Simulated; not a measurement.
**CH5AlNP: density, localisation and related maps**

Input file:

```
crystal:
  periodic: [false, false, false]
  atoms:
    - {symbol: C, position_ang: [0.309578, 1.470319, -0.675743]}
    - {symbol: N, position_ang: [0.252168, 0.283875, -0.244972]}
    - {symbol: P, position_ang: [1.346319, -0.428090, 0.993243]}
    - {symbol: Al, position_ang: [-0.914509, -1.064150, 0.529842]}
    - {symbol: H, position_ang: [-0.514449, 1.875307, -1.262663]}
    - {symbol: H, position_ang: [1.172656, 2.109344, -0.476604]}
    - {symbol: H, position_ang: [1.606778, -1.558106, 0.163201]}
    - {symbol: H, position_ang: [-1.065083, -2.370381, -0.351870]}
    - {symbol: H, position_ang: [-2.104959, -0.364416, 1.308564]}
basis:
  gaussian: {orbitals: def2-TZVPP}
hamiltonian: {xc: pbe0, dispersion: d4}
output: {orbitals: {seedname: orbitals}}
```

Command:

```sh
dft run in.yaml --threads 2 --pin off --events-out ev --progress --plain --max-ram 4352MiB
```

Geometry: PBE0-D4/def2-TZVP.

These are results of RKS PBE0-D4/def2-TZVPP, not measurements.

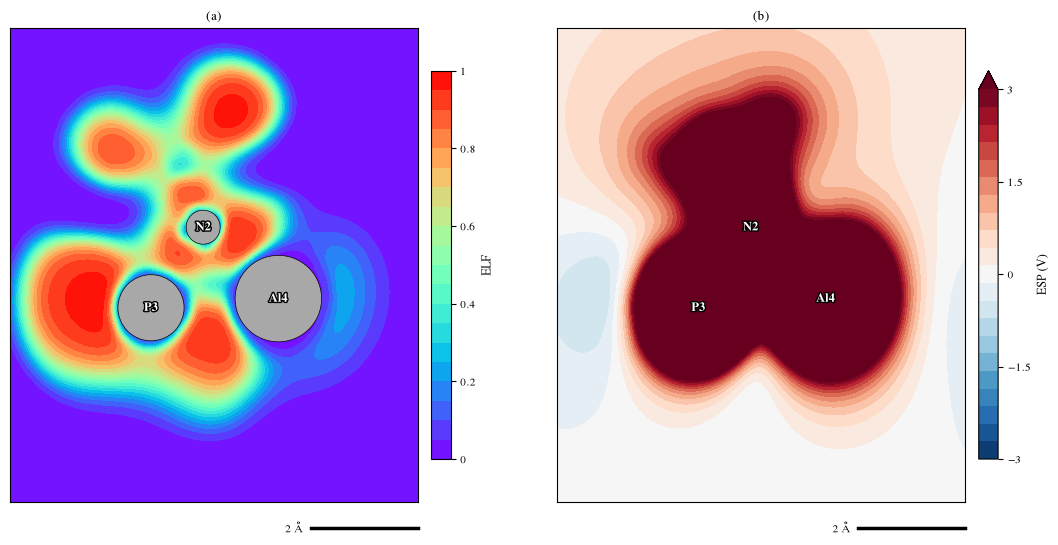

Figure 1. (a) electron localisation function; (b) electrostatic potential on the plane of atoms N2, Al4 and P3. Grey discs cover the atomic cores in the ELF map.

Interpret the plot.

- The section cuts through N, P and Al sites.
- P–N (1.80 Å): the ELF peaks at about 0.90 between the atoms (a polar covalent bond).
- Al–N (1.94 Å): the ELF peaks at about 0.90 in the valence shell of N, 0.7 Å from its nucleus, and is about 0.60 at the midpoint.
- Al–P (2.39 Å): the ELF peaks at about 0.75 in the valence shell of P, 1.0 Å from its nucleus, and is about 0.70 at the midpoint.
- The ELF also peaks beside P3, away from the bonds: lone-pair regions.
- In this plane, outside the dense part of the molecule, the potential is most negative (−0.7 V) near P3.

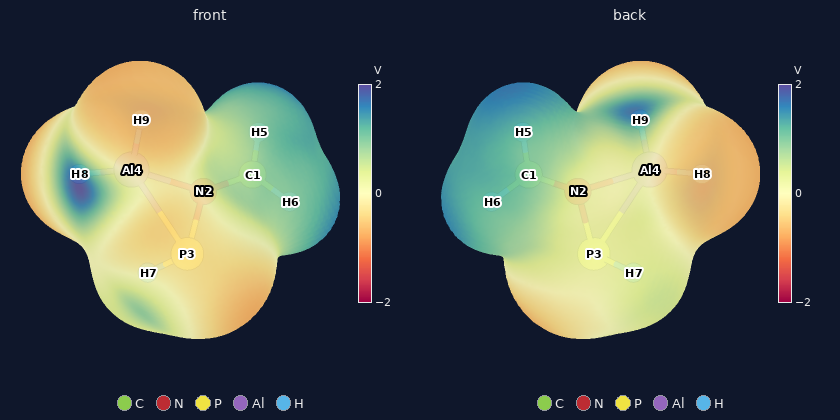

Figure 2. The molecular electrostatic potential painted on the density surface at 0.002 e/bohr³, seen from the front and from behind; the colour scale runs from red (negative) to blue (positive).

Describe the electrostatic potential map.

The most negative region (about −0.7 V) lies over P3, H8 and H9, the most positive (about +1.7 V) over Al4 and H5.

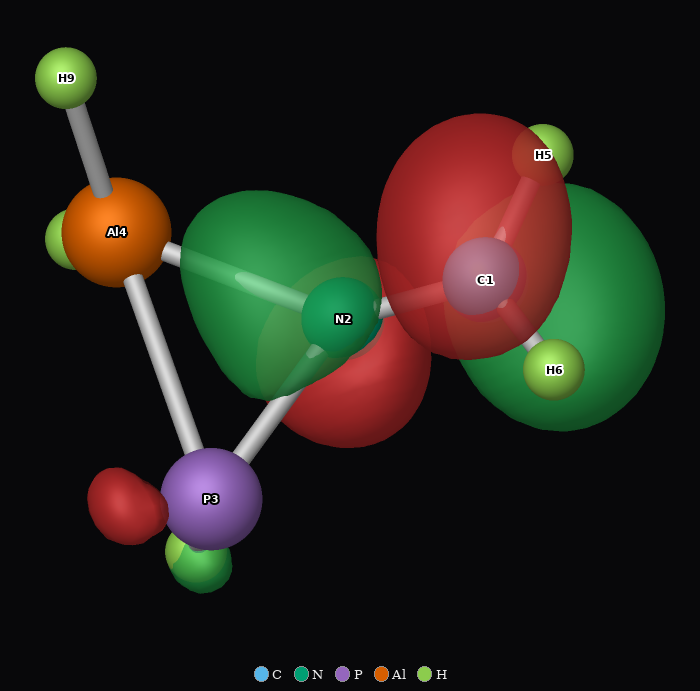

Figure 3. The LUMO at ±0.15 Å⁻³ᐟ² (green and red are the two phases), seen at a tilt.

Where does this orbital lie, and at what energy?

By Hirshfeld shares it lies mainly on C1 (about 45 %), N2 (about 25 %), P3 (about 10 %) and Al4 (about 5 %); π-antibonding (π*) across C1–N2. Its energy is −1.95 eV.

The PBE0-D4/def2-TZVPP single point behind this (9 atoms in its input) took 3.1 s (wall time) on 2 threads of Arm Neoverse V2. The host was shared with other jobs. The program was a development build.
